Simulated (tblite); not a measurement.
**C6H9FOSi: geometry relaxation (part 4 of 4)**

The same run, continued: C6H9FOSi; GFN2-xTB geometry optimisation, gas phase (tblite 0.8.0). It belongs to a series of runs on one base structure; here: H on Si replaced by allyl.

Geometry of the input (Å):
```
C  2.0555  1.3171  -1.1850
C  2.0101  0.6051  -0.0646
C  1.7526  -0.8838  -0.0048
Si 0.1639  -1.3660  0.8793
C  -1.3316  -0.7305  0.0283
F  -1.8441  -1.5012  -0.9717
C  -1.9210  0.4406  0.3044
C  -3.1052  0.8760  -0.4411
O  -3.6560  1.9339  -0.1929
H  1.8594  0.8715  -2.1522
H  2.2607  2.3824  -1.1609
H  2.2207  1.0994  0.8913
H  1.7029  -1.2939  -1.0125
H  2.5944  -1.3643  0.4904
H  0.0870  -2.8462  0.9823
H  0.1945  -0.8412  2.2898
H  -1.5770  1.1186  1.0844
H  -3.4756  0.1888  -1.2362
```

### Trajectory as extended XYZ, continued
```
18
Properties=species:S:1:pos:R:3:forces:R:3 step=75 energy=-758.34350
C     1.6697    1.2813   -1.1023    0.0030   0.0040  -0.0060
C     1.9829    0.5346   -0.0591   -0.0060  -0.0110   0.0120
C     1.8098   -0.9465   -0.0023    0.0080   0.0000  -0.0020
Si    0.2527   -1.4141    1.0046   -0.0020   0.0070  -0.0080
C    -1.2164   -0.6867    0.0358   -0.0030   0.0130   0.0000
F    -1.5800   -1.4242   -1.0349    0.0030   0.0000   0.0080
C    -1.8588    0.4610    0.2755   -0.0060   0.0050  -0.0030
C    -2.9443    0.9909   -0.5450    0.0000  -0.0070   0.0030
O    -3.5269    2.0226   -0.3223    0.0080  -0.0050  -0.0030
H     1.2798    0.8477   -2.0090   -0.0030   0.0100  -0.0050
H     1.7968    2.3499   -1.1006   -0.0020  -0.0050  -0.0030
H     2.3705    0.9916    0.8419    0.0010   0.0040  -0.0040
H     1.7203   -1.3485   -1.0131    0.0000   0.0020   0.0000
H     2.6861   -1.4033    0.4586    0.0000  -0.0030   0.0060
H     0.0735   -2.8646    1.0545    0.0000  -0.0100   0.0000
H     0.2455   -0.7915    2.3278    0.0000  -0.0060   0.0060
H    -1.5639    1.0459    1.1331    0.0000  -0.0020  -0.0070
H    -3.2059    0.3603   -1.4150    0.0000   0.0040   0.0050
18
Properties=species:S:1:pos:R:3:forces:R:3 step=77 energy=-758.34354
C     1.6717    1.2815   -1.1030    0.0000   0.0000  -0.0030
C     1.9834    0.5349   -0.0591   -0.0070  -0.0020   0.0010
C     1.8104   -0.9462   -0.0023    0.0000  -0.0040   0.0030
Si    0.2525   -1.4138    1.0038   -0.0020  -0.0020   0.0010
C    -1.2172   -0.6864    0.0364    0.0040   0.0030   0.0010
F    -1.5816   -1.4251   -1.0331    0.0000   0.0010   0.0030
C    -1.8596    0.4612    0.2761   -0.0010   0.0010  -0.0010
C    -2.9451    0.9902   -0.5444   -0.0040   0.0000  -0.0010
O    -3.5274    2.0223   -0.3231    0.0030   0.0050   0.0020
H     1.2822    0.8493   -2.0106   -0.0010   0.0030  -0.0010
H     1.7985    2.3501   -1.1011    0.0000  -0.0010   0.0010
H     2.3697    0.9928    0.8420    0.0000  -0.0010  -0.0050
H     1.7211   -1.3490   -1.0128    0.0020   0.0060  -0.0020
H     2.6858   -1.4037    0.4596    0.0030   0.0000   0.0060
H     0.0725   -2.8649    1.0525    0.0020   0.0020   0.0000
H     0.2450   -0.7923    2.3279    0.0020  -0.0090   0.0010
H    -1.5639    1.0461    1.1332    0.0000   0.0030  -0.0030
H    -3.2068    0.3594   -1.4136   -0.0010  -0.0050  -0.0020
```

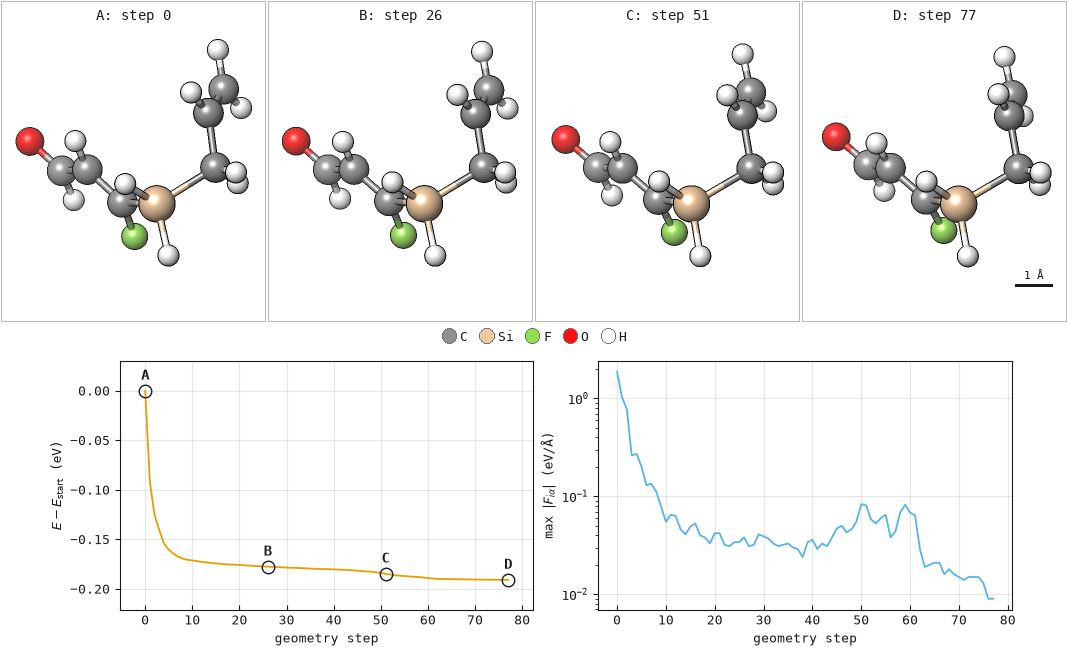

Figure 1. Frames of the relaxation (ball-and-stick view, seen at a tilt) above the curves, on which the letters mark them (steps are counted from 0).

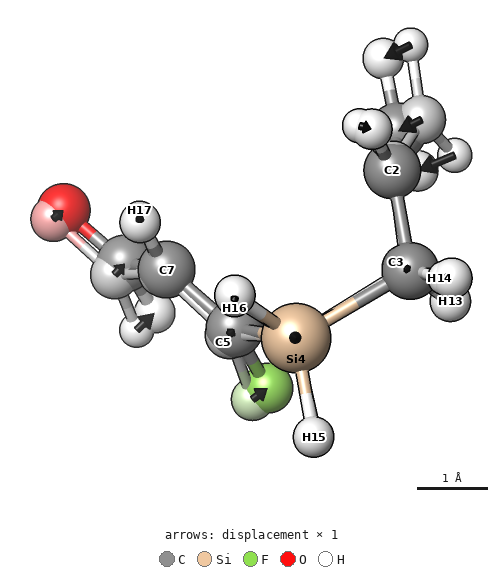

Figure 2. Start (faint) and end (solid) with the displacements as black arrows, at true length (ball-and-stick view, seen at a tilt). The two geometries are laid on each other by the best rigid fit. Over 77 geometry steps the energy falls by 0.191 eV. The largest force component goes from 1.9 to 0.009 eV/Å. H10 moves most after the best rigid fit: 0.59 Å. Largest moves by element: H 0.59 Å, C 0.39 Å, F 0.28 Å, O 0.20 Å, Si 0.16 Å. Among the contacts that change: Si4–C5 1.834 → 1.904 Å, Si4–H16 1.505 → 1.463 Å, C3–Si4 1.881 → 1.913 Å, Si4–H15 1.486 → 1.463 Å. Among the angles that change: C3–Si4–C5 112.4° → 105.6°, H15–Si4–H16 106.5° → 113.0°, C5–C7–H17 123.6° → 118.4°. (Atoms are counted from 1 in the order of the input.)

The GFN2-xTB geometry optimisation behind this (18 atoms in its input) needed 1 s of wall time on one thread of Arm Neoverse N1, with a peak memory of 0.18 GiB. The host was shared with other jobs.
